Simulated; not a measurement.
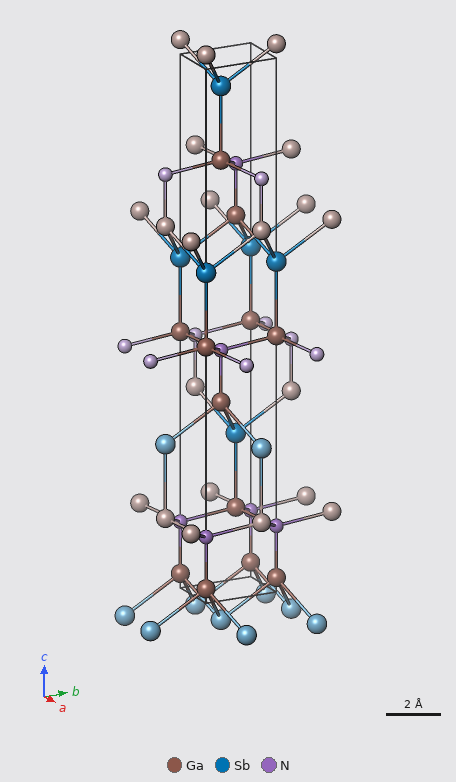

*The structure (ball-and-stick view of the cell 3 times as large as that of the calculation, set on its symmetry axes, seen slightly off an axis; neighbours outside the cell are drawn fainter). An atom can appear more than once, as a periodic image.*

Near neighbours in the periodic cell (some may lie outside the picture): Ga has 1 N at 1.95 Å and 3 Sb at 2.61 Å; Ga has 3 N at 2.18 Å and 1 Sb at 2.80 Å; Sb has 4 Ga at 2.61 to 2.80 Å; N has 4 Ga at 1.95 to 2.18 Å.

## Run report: Ga2SbN, single-point calculation

- system: Ga2SbN (R3m, 4 atoms in the cell)
- method: DFT PBE, scalar-relativistic, plane waves, PAW

The run did not end well. It belongs to a series of runs on one base structure; here: states by energy: transport at constant relaxation time.

## What the program printed
```
Warning: checkpoint.read: basis.xc_grid differs: saved 2, current 1 (points along each axis for each point of the dense box; where the key is left out runs that use forces, runs that use the stress, dielectric runs by a finite field, finite-displacement phonons, runs of phonons.displacement_patterns under a GGA or a meta-GGA, phonons by method: dfpt, dielectric runs by the response, runs on support functions, runs on PAW files under a meta-GGA or a hybrid on one, runs at kind: all_electron or under a hybrid on a GGA, runs under a text's formulas of a gradient, and runs on PAW files that evaluate rPW86 or Becke's exchange or LYP's correlation can take a finer level, which can go by the root key accuracy; a number is taken as typed: the saved number, typed, holds this deck to the state's level, where the deck is accepted there); the SCF iterates at this deck's level from the saved density; a trajectory continued from that state goes on on another energy surface; basis.xc_grid: 2, typed and accepted, keeps it on the saved one
basis.fft_grid_basis auto: the FFT boxes are laid along the combinations [[1, 0, -1], [0, 1, -1], [0, 0, 1]] of the cell's own vectors, 3.702, 3.702 and 7.042 Å long. The dense box has 25×25×48 points. Along the cell's own vectors, as sized, it would have 48×48×48, 3.69 times as many. Of the 6 symmetry operations that the crystal satisfies within crystal.symmetry.tolerance (time reversal apart; of a slab, those that keep its plane) the dense box along the cell's own vectors carries 6, and the one as laid loses 4 of those. basis.fft_grid_basis: typed keeps the cell's own vectors: state it where this run's energies or levels are differenced outside the engine with another run's, or held beside a run that keeps those vectors.
band count auto-derived: 29 (N_el = 46.0; filled up to band 23; 28 by the electrons, moments and atoms)
Engine: dft, x86_64-unknown-linux-gnu
Pseudopotentials: kind: paw
Pseudopotential: Ga, paw, valence charge 13, recommended cutoff 420 eV (normal), Ga.paw
Pseudopotential: Sb, paw, valence charge 15, recommended cutoff 420 eV (normal), Sb.paw
Pseudopotential: N, paw, valence charge 5, recommended cutoff 420 eV (normal), N.paw
Functional definition: PBE
  parameter kappa = 0.804
  parameter beta = 0.06672455060314922
  exchange = pbe_x(kappa = kappa, mu = beta*pi^2/3)
  correlation = pbe_c(beta = beta)
Crystal: 4 atoms, lattice volume = 79.616 Å³
Basis set: ecut = 420 eV, 1559 PW (Γ), FFT grids on a1−a3, a2−a3, a3
Bands: 29, of which v1, the nominal top of the filled ones, is band 23 counted from 1 (22 counted from 0)
Symmetry: 6 space group operations
Space group: R3m (ITA 160), of the structure as read, at distance tolerance 4.3e-5 Å
k-points: 189 of 1728 (time reversal used)
Non-local potential: Ga, projectors of the file, l = 0: 2, l = 1: 2, l = 2: 3, l = 3: 1
Non-local potential: Sb, projectors of the file, l = 0: 2, l = 1: 2, l = 2: 2, l = 3: 2
Non-local potential: N, projectors of the file, l = 0: 2, l = 1: 2, l = 2: 1
PAW form: soft (Blöchl's): semilocal exchange-correlation on the pseudo side does not see the compensation charge
PAW one-centre angular grid: Ga, 590 points (default); XC on 64 Gauss nodes
PAW one-centre angular grid: Sb, 590 points (default); XC on 64 Gauss nodes
PAW one-centre angular grid: N, 110 points (default); XC on 64 Gauss nodes
Initial density: read from a saved state, or passed on in memory by an earlier SCF of this step, an earlier step, the calling program or the single point that the run made first
Initial wavefunctions: pseudopotential atomic-orbital guess
Functional: x = pbe(κ = 0.804, μ = 0.2195149727645171), c = pbe(β = 0.06672455060314922)
iter 1 solved again at ethr=2.84e-7 eV; its pass at ethr=3.10e-3 eV (dr2=1.31e-4 eV) is discarded
SCF iter   1: F=—  HF=-14433.749441 eV  |F-HF|=—  |Δ(HF+E_count)|=         —  Δρ=2.78e-6  dr2=1.09e-8  ethr=2.84e-7  ⟨swp⟩=2.1  Hψ=36872  notcnv=0
eigensolver tolerance schedule: the retry pair's looser diagonalisation over-reported the residual by 11983.61 of it (diagonalisation noise at an unbounded share of the residual, at the tolerance the schedule requests for it); recorded, not acted on — ethr = c·dr2/N_el stays at c = 1.0e-1
preconditioner: auto → LDOS  [metal: Δε(μ)=0.011 eV  Ē_g=14.724 eV  σ=0.150 eV  W_gap=0.02  n_scr=22 (ndim 8)  ℏωp=25.0 eV  f_vac=0.023  D(μ)=1.27/eV (n_scr^D=2)  β→1.0]
SCF iter   2: F=—  HF=-14433.749443 eV  |F-HF|=—  |Δ(HF+E_count)|=   1.85e-6  Δρ=3.18e-6  dr2=1.54e-8  ethr=2.37e-11  ⟨swp⟩=6.4  Hψ=22342  notcnv=0
SCF iter   3: F=-14433.749443 eV  HF=-14433.749443 eV  |F-HF|=2.03e-9  |Δ(HF+E_count)|=   3.77e-9  Δρ=1.45e-6  dr2=2.78e-9  ethr=2.37e-11  ⟨swp⟩=1.0  Hψ=13479  notcnv=0
SCF 1 converged in 3 iterations: F = -14433.749443 eV  dr2 = 2.78e-9
  greatest PAW one-centre occupation: 0.996 electrons in one spin orbital (limit 2), on the Sb atom at site 2 (counted from 0), in its partial waves of l = 2
NSCF: frozen V_eff on 8 k-points
```

This output came from the following input.

## Input
```yaml
crystal:
  lattice:
    - [1.8507666005, 1.0685405952, 6.7097144643]
    - [-1.8507666005, 1.0685405952, 6.7097144643]
    - [0.0, -2.1370811898, 6.7097144643]
  atoms:
    - { symbol: Ga, position: [0.0270285522, 0.0270285522, 0.0270285522] }
    - { symbol: Ga, position: [0.4799232889, 0.4799232889, 0.4799232889] }
    - { symbol: Sb, position: [0.6190282507, 0.6190282507, 0.6190282507] }
    - { symbol: "N", position: [0.1240199082, 0.1240199082, 0.1240199082] }
basis:
  ecutwfc: 420
kpoints:
  mp_grid: { grid: [12, 12, 12] }
hamiltonian:
  xc: pbe
scf:
  occupations: { method: fermi_dirac, width: 0.15 }
output:
  eigenvalues: true
  states_by_energy: {}
checkpoint:
  read: start.run
  write: ck
  compress: false
  write_wavefunctions: false
  write_every: 100000
```

Run as:
```bash
dft run input.yaml --threads 2 --pin off --max-ram 7168MiB --backend cpu --events-out ev --progress --plain --runs-dir out
```

## Outcome

- outcome: stopped at the time limit
- space group (tolerance 0.01 Å): R3m (160)
- hardware: 2 threads of Intel Xeon @ 2.50GHz (Skylake/Cascade Lake), 192 GiB of memory available, shared host
- wall time: 16 min (CPU time 26 min)
- peak memory: 1.6 GiB

## Diagnosis

The run was cut off by its time limit, so the output is incomplete. Results for this metal are sensitive to the k-point mesh.
